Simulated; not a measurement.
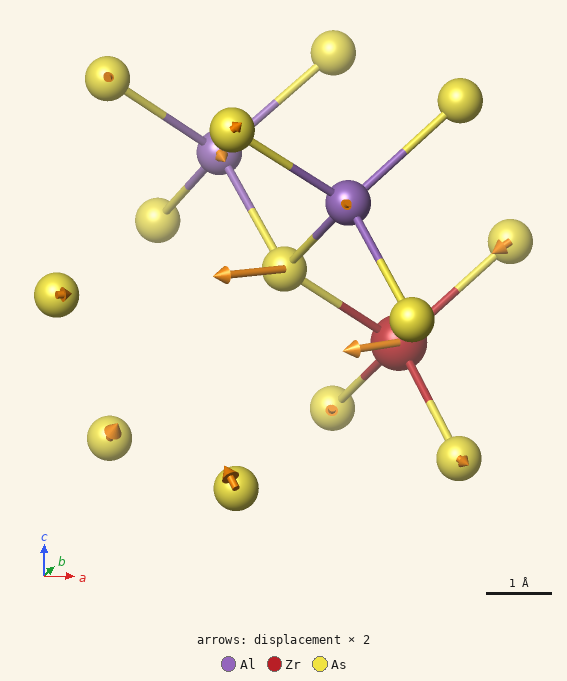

This is a relaxation of a defect cell of composition Al₃₀ZrAs₃₂. The starting structure is drawn; orange arrows show the displacements, 2 times their true length.

Style: ball-and-stick. Shown: the atoms within 4.2 Å of the atom that moves most (axes of the cell of the calculation (origin shifted)), slightly off an axis.

The atoms of the start lie slightly off their symmetric places, so part of the fall in energy undoes that.

All numbers below come from DFT, PBEsol, PAW, plane waves. Settings: plane-wave cutoff 420 eV; k-point mesh 1 × 1 × 1; mesh shifted by (0.25, 0.25, 0.25); no spin polarisation; atoms relaxed in a fixed cell; force threshold 0.03 eV/Å; at most 80 steps.

Q: Describe the change and its energy.

A: Over 6 geometry steps the energy falls by 1.209 eV per cell of the calculation. Largest force component: 1.5 eV/Å at the start, 0.019 eV/Å at the end. An As atom moves most: 0.65 Å along [−1 −1 0]. Largest moves by element: As 0.65 Å, Zr 0.49 Å, Al 0.15 Å. The lattice vectors keep their values. Some distances before and after: As–As 4.058 → 3.276 Å, As–Zr 2.417 → 2.666 Å, As–Zr 2.448 → 2.601 Å, As–Zr 2.492 → 2.601 Å. Bond angles that change, for instance: As–Al–As 108.0° → 123.2°, Al–As–Zr 110.2° → 95.1°, As–Al–As 109.1° → 123.1°.

The PBEsol relaxation behind this (63 atoms in its input) took 9.2 s of wall time on one NVIDIA H100 GPU, with 4 threads of AMD EPYC 7R13. Command: `dft run in.yaml --threads 4 --pin off --max-ram 42750MiB --runs-dir r --events-out ev --progress --plain --backend cuda --devices 0, --max-vram 37GiB`. The host was shared, so the time is rough. The program was a development build.
